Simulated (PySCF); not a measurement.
# 1,3-dithiane (C4H8S2): a tour of settings, part 2 of 2

PySCF 2.14.0. Atoms count from 0. Earlier steps stand in the parts before.

### 6 J couplings: KT2/6-31G*

Job settings and geometry (Å):

```
{"job": {"kind": "j", "xc": "KT2", "basis": "6-31G*", "scf": {"aux": "def2-universal-jkfit"}}, "charge": 0, "multiplicity": 1}
C     -1.254986     0.072476    -0.217872
C     -0.576041    -1.253278     0.095064
S      0.951730    -1.498399    -0.870744
C      1.863760    -0.066792    -0.235514
S      1.087235     1.517733    -0.648214
C     -0.462487     1.271984     0.281547
H     -2.236556     0.080609     0.265138
H     -1.403349     0.159270    -1.296457
H     -0.317760    -1.325737     1.153761
H     -1.217680    -2.090737    -0.174185
H      2.844646    -0.076525    -0.702054
H      1.950966    -0.150470     0.847530
H     -1.024735     2.193941     0.142292
H     -0.205423     1.165452     1.337541
```

Level: KT2/6-31G* indirect spin-spin coupling, non-relativistic, gas phase.

The log of the run:

```text
final grid: 111304 points
cycle   1  E = -962.5628220719  dE =  5.296e-01  |g| = 3.847e-01  |ddm| = 3.667e+00
cycle   2  E = -962.5299850913  dE =  3.284e-02  |g| = 5.327e-01  |ddm| = 1.215e+00
cycle   3  E = -962.6074777610  dE = -7.749e-02  |g| = 8.953e-02  |ddm| = 7.005e-01
cycle   4  E = -962.6098044232  dE = -2.327e-03  |g| = 2.104e-02  |ddm| = 1.830e-01
cycle   5  E = -962.6099304672  dE = -1.260e-04  |g| = 7.089e-03  |ddm| = 4.174e-02
cycle   6  E = -962.6099441723  dE = -1.371e-05  |g| = 2.087e-03  |ddm| = 1.480e-02
cycle   7  E = -962.6099452725  dE = -1.100e-06  |g| = 7.118e-04  |ddm| = 2.968e-03
cycle   8  E = -962.6099454141  dE = -1.416e-07  |g| = 1.231e-04  |ddm| = 1.193e-03
cycle   9  E = -962.6099454184  dE = -4.305e-09  |g| = 3.837e-05  |ddm| = 2.612e-04
cycle  10  E = -962.6099454188  dE = -3.986e-10  |g| = 8.698e-06  |ddm| = 5.148e-05
converged SCF energy = -962.6099454188

Indirect spin-spin couplings (Hz)
  i      j    bonds     total        FC       PSO       DSO        SD
  0 C    1 C    1     39.003    39.212    -0.463     0.254         -
  0 C    2 S    2      0.567     0.617    -0.056     0.006         -
  0 C    3 C    3      2.566     2.587    -0.048     0.026         -
  0 C    4 S    2      0.569     0.620    -0.056     0.006         -
  0 C    5 C    1     39.001    39.210    -0.463     0.254         -
  0 C    6 H    1    140.561   138.825     0.741     0.995         -
  0 C    7 H    1    150.422   148.873     0.480     1.070         -
  0 C    8 H    2     -0.196    -0.291     0.109    -0.013         -
  0 C    9 H    2     -2.537    -2.558     0.064    -0.043         -
  0 C   10 H    4     -1.002    -0.791     0.145    -0.356         -
  0 C   11 H    4      0.954     0.933     0.050    -0.029         -
  0 C   12 H    2     -2.533    -2.554     0.064    -0.044         -
  0 C   13 H    2     -0.198    -0.293     0.109    -0.013         -
  1 C    2 S    1     -6.555    -7.467     0.866     0.045         -
  1 C    3 C    2     -1.024    -1.026    -0.044     0.046         -
  1 C    4 S    3      0.178     0.235    -0.057    -0.000         -
  1 C    5 C    2     -2.306    -2.248    -0.113     0.055         -
  1 C    6 H    2      0.030    -0.122     0.160    -0.008         -
  1 C    7 H    2     -4.048    -4.159     0.076     0.035         -
  1 C    8 H    1    150.067   148.597     0.378     1.091         -
  1 C    9 H    1    151.177   149.730     0.420     1.026         -
  1 C   10 H    3      5.830     6.094     0.166    -0.430         -
  1 C   11 H    3      2.877     2.729    -0.057     0.205         -
  1 C   12 H    3      8.149     8.263     0.236    -0.351         -
  1 C   13 H    3      3.802     3.654    -0.045     0.192         -
  2 S    3 C    1     -9.358    -9.367    -0.040     0.048         -
  2 S    5 C    3      0.177     0.234    -0.057    -0.000         -
  2 S    6 H    3      1.933     2.161    -0.121    -0.107         -
  2 S    7 H    3      0.465     0.430     0.002     0.034         -
  2 S    8 H    2     -0.437    -0.370    -0.049    -0.018         -
  2 S    9 H    2      4.904     4.692     0.225    -0.013         -
  2 S   10 H    2      4.724     4.698     0.041    -0.014         -
  2 S   11 H    2     -0.160     0.002    -0.145    -0.017         -
  2 S   13 H    4      0.492     0.452     0.076    -0.036         -
  3 C    4 S    1     -9.368    -9.373    -0.043     0.048         -
  3 C    5 C    2     -1.026    -1.028    -0.043     0.045         -
  3 C    7 H    4      0.210     0.217     0.061    -0.067         -
  3 C    8 H    3      1.780     1.640    -0.061     0.202         -
  3 C    9 H    3      7.015     7.265     0.168    -0.419         -
  3 C   10 H    1    157.582   156.179     0.300     1.103         -
  3 C   11 H    1    162.350   160.931     0.255     1.164         -
  3 C   12 H    3      7.016     7.266     0.168    -0.419         -
  3 C   13 H    3      1.779     1.639    -0.061     0.201         -
  4 S    5 C    1     -6.557    -7.468     0.866     0.045         -
  4 S    6 H    3      1.936     2.164    -0.121    -0.107         -
  4 S    7 H    3      0.466     0.431     0.001     0.034         -
  4 S    8 H    4      0.491     0.451     0.076    -0.036         -
  4 S   10 H    2      4.731     4.704     0.041    -0.015         -
  4 S   11 H    2     -0.162     0.001    -0.146    -0.017         -
  4 S   12 H    2      4.909     4.697     0.225    -0.013         -
  4 S   13 H    2     -0.439    -0.371    -0.049    -0.018         -
  5 C    6 H    2      0.023    -0.129     0.160    -0.008         -
  5 C    7 H    2     -4.053    -4.164     0.075     0.036         -
  5 C    8 H    3      3.804     3.656    -0.045     0.192         -
  5 C    9 H    3      8.147     8.261     0.236    -0.351         -
  5 C   10 H    3      5.834     6.098     0.166    -0.430         -
  5 C   11 H    3      2.876     2.728    -0.057     0.205         -
  5 C   12 H    1    151.180   149.733     0.420     1.027         -
  5 C   13 H    1    150.039   148.569     0.378     1.091         -
  6 H    7 H    2    -17.938   -17.354     1.219    -1.804         -
  6 H    8 H    3      0.877     0.973     0.196    -0.292         -
  6 H    9 H    3      4.987     4.986    -0.048     0.049         -
  6 H   10 H    5      0.756     1.575     0.912    -1.731         -
  6 H   11 H    5     -0.595    -0.224     0.580    -0.951         -
  6 H   12 H    3      4.981     4.981    -0.047     0.046         -
  6 H   13 H    3      0.876     0.972     0.197    -0.293         -
  7 H    8 H    3     11.968    12.880     1.561    -2.474         -
  7 H    9 H    3      1.610     1.634     0.123    -0.147         -
  7 H   10 H    5     -0.377     0.306     0.519    -1.203         -
  7 H   11 H    5     -0.835    -0.229     0.671    -1.277         -
  7 H   12 H    3      1.614     1.638     0.122    -0.145         -
  7 H   13 H    3     11.961    12.874     1.562    -2.474         -
  8 H    9 H    2    -16.478   -15.936     1.239    -1.780         -
  8 H   10 H    4     -1.426    -0.743     0.635    -1.318         -
  8 H   11 H    4      0.790    -0.183    -1.132     2.105         -
  8 H   12 H    4     -1.145    -0.706     0.817    -1.256         -
  9 H   10 H    4      1.240     2.291     0.916    -1.967         -
  9 H   11 H    4     -1.468    -0.832     0.680    -1.316         -
  9 H   12 H    4      1.112     1.644     1.041    -1.573         -
  9 H   13 H    4     -1.145    -0.706     0.817    -1.256         -
 10 H   11 H    2    -15.703   -15.300     1.319    -1.722         -
 10 H   12 H    4      1.236     2.287     0.916    -1.967         -
 10 H   13 H    4     -1.426    -0.743     0.635    -1.318         -
 11 H   12 H    4     -1.468    -0.832     0.680    -1.315         -
 11 H   13 H    4      0.790    -0.183    -1.132     2.105         -
 12 H   13 H    2    -16.490   -15.949     1.239    -1.780         -
```

It took 22 s on 1 thread, shared host.

This basis has no tight s functions, so the Fermi-contact terms are rough.

A choice of the couplings up to four bonds, sorted by the number of bonds, with means over like pairs; isotopes 13C, 1H, 33S:

| pair | bonds | J (Hz) | Fermi contact (Hz) | dihedral (°) |
| --- | --- | --- | --- | --- |
| C3–H10 | 1 | 160.0 | 158.6 | – |
| C1–H8 | 1 | 150.6 | 149.2 | – |
| C0–H6 | 1 | 145.5 | 143.8 | – |
| C0–C1 | 1 | 39.0 | 39.2 | – |
| S2–C3 | 1 | -9.4 | -9.4 | – |
| C1–S2 | 1 | -6.6 | -7.5 | – |
| H6–H7 | 2 | -17.9 | -17.4 | – |
| H8–H9 | 2 | -16.5 | -15.9 | – |
| H10–H11 | 2 | -15.7 | -15.3 | – |
| C1–C5 | 2 | -2.3 | -2.2 | – |
| S2–H10 | 2 | 2.3 | 2.4 | – |
| S2–H8 | 2 | 2.2 | 2.2 | – |
| C1–H6 | 2 | -2.0 | -2.1 | – |
| C0–H8 | 2 | -1.4 | -1.4 | – |
| C1–C3 | 2 | -1.0 | -1.0 | – |
| H6–H9 | 3 | 8.5 | 8.9 | – |
| C1–H12 | 3 | 6.0 | 6.0 | – |
| C3–H8 | 3 | 4.4 | 4.5 | – |
| C1–H10 | 3 | 4.4 | 4.4 | – |
| C0–C3 | 3 | 2.6 | 2.6 | – |
| H6–H8 | 3 | 1.2 | 1.3 | -68 |
| S2–H6 | 3 | 1.2 | 1.3 | – |
| H8–H10 | 4 | -1.4 | -0.8 | – |
| H8–H12 | 4 | -1.1 | -0.7 | – |
| H8–H11 | 4 | 1.0 | 1.1 | – |

Where two rows join the same classes of atoms, they are the two kinds of pair (J and J′ of an AA′XX′ pattern), each a mean over its own pairs alone.

The spin-dipole term was not solved, so all couplings lack that part.

The response was solved for the nuclei of C, H alone, so couplings that need other nuclei can be missing.

Quadrupole couplings from the field gradients of the same density:

| atom | isotope | eQq/h (MHz) | η |
| --- | --- | --- | --- |
| S2 | 33S | 41.9 | 0.49 |
| S4 | 33S | 41.9 | 0.49 |

Joined with the shifts from before (PBE0/pcSseg-1, scaled to CDCl3), the couplings predict the line list below for 400 MHz.

¹H NMR δ 3.67 (quint, J = 1.2 Hz, 2H), 2.66 (dq, J = 8.5, 1.2 Hz, 4H), 1.97 (m, 2H). The letters are first-order; like nuclei with unlike couplings give more lines.

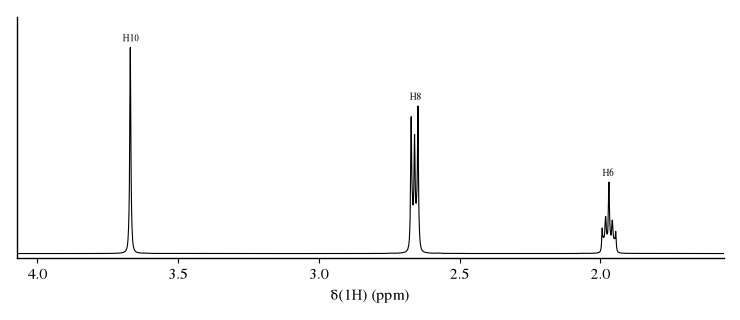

Simulated proton spectrum at 400 MHz, by exact diagonalisation of each spin system; lines 1.2 Hz wide, exchangeable protons uncoupled.

### 7 Side by side: NMR shifts

Shifts (ppm), means over like atoms, with basis size and wall time:

| run | C3 | C1 | C0 | H10 | H8 | H6 | functions | time |
| --- | --- | --- | --- | --- | --- | --- | --- | --- |
| PBE0/pcSseg-1 | 45.9 | 38.6 | 31.6 | 3.78 | 2.71 | 1.98 | 156 | 38 s |
| PW91/6-31G | 45.8 | 38.2 | 30.3 | 3.82 | 2.86 | 2.13 | 78 | 20 s |

### 8 Run by run: electronic excitations

Excitations and ground-state properties, with basis size and wall time:

| run | lowest singlet (eV) | brightest (eV) | f | gap (eV) | α (Å³) | μ (D) | functions | time |
| --- | --- | --- | --- | --- | --- | --- | --- | --- |
| PBE0/def2-SVPD | 5.03 | 5.79 | 0.043 | 6.40 | 12.79 | 2.36 | 198 | 49 s |
| B3LYP/def2-SVPD | 4.89 | 7.60 | 0.054 | 5.94 | 12.94 | 2.28 | 198 | 66 s |

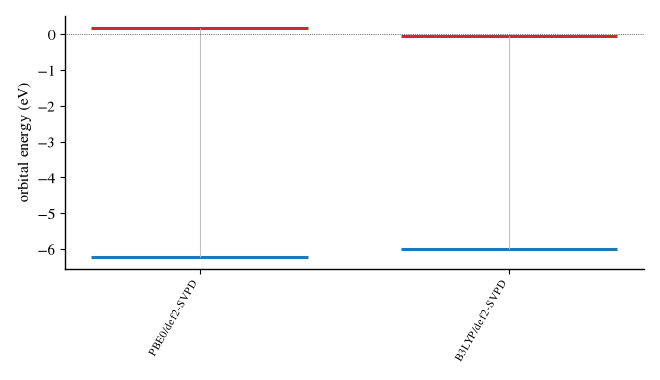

HOMO (blue) and LUMO (red) run by run.

### 9 Outcome

This closing draws on all 2 parts.

| quantity | value |
| --- | --- |
| ¹³C shifts against TMS (PBE0/pcSseg-1, means over atoms taken as alike) | 45.9, 38.6, 31.6 ppm |
| ¹H shifts against TMS (PBE0/pcSseg-1, means over atoms taken as alike) | 3.78, 2.71, 1.98 ppm |
| ³³S shifts against CS2 (PBE0/pcSseg-1, means over atoms taken as alike) | 42 ppm |
| surface potential, least and greatest | -1.19 V and 1.02 V |
| lowest singlet (PBE0/def2-SVPD) | 5.03 eV (246 nm), f = 0.008 |
| brightest single state of those computed | state 3, 5.79 eV, f = 0.043 |
| lowest triplet | 4.54 eV |
| largest coupling of the table (KT2/6-31G*) | ¹J(C,H) C3–H10, 160.0 Hz |
| range of the shift of C0 | 30.3 to 31.6 ppm |
| range of the lowest singlet | 4.89 to 5.03 eV |

Single values in the summary come from the first run of each kind that ended normally (PBE0/pcSseg-1; PBE0/def2-SVPD; KT2/6-31G*), which need not be the best level. At PBE0/pcSseg-1: The widest tensor belongs to S2, S4: span 277 ppm, with a paramagnetic part of -593 ppm. The lowest singlet, at 5.03 eV, is HOMO→LUMO 0.92 and is weak; of the 6 states computed, the strongest absorption comes from state 3 at 5.79 eV (the last state computed is bright too, and its partners may lie past the list). The lowest triplet lies 0.49 eV below the lowest singlet (triplets in Tamm-Dancoff, singlets in full TDDFT). Of the pairs tabulated at KT2/6-31G*, C3–H10 (mean over like pairs) couples most strongly (160.0 Hz; Fermi contact 158.6 Hz). Couplings across rotatable bonds belong to this one conformer; where others are populated, the observed values are averages. Among the atoms with a shift in every run: Across the 2 runs the shift of C0 moves most, between 30.3 (PW91/6-31G) and 31.6 ppm (PBE0/pcSseg-1). The lowest singlet runs from 4.89 eV (B3LYP/def2-SVPD) to 5.03 eV (PBE0/def2-SVPD), while the orbital gap spans 5.94 to 6.40 eV: the excitation energy moves far less from run to run than the orbital gap does. The lowest state need not be the same one in every run. The runs solved for a few states only, so the brightest column depends on that window. Couplings from bases without tight functions are rough.
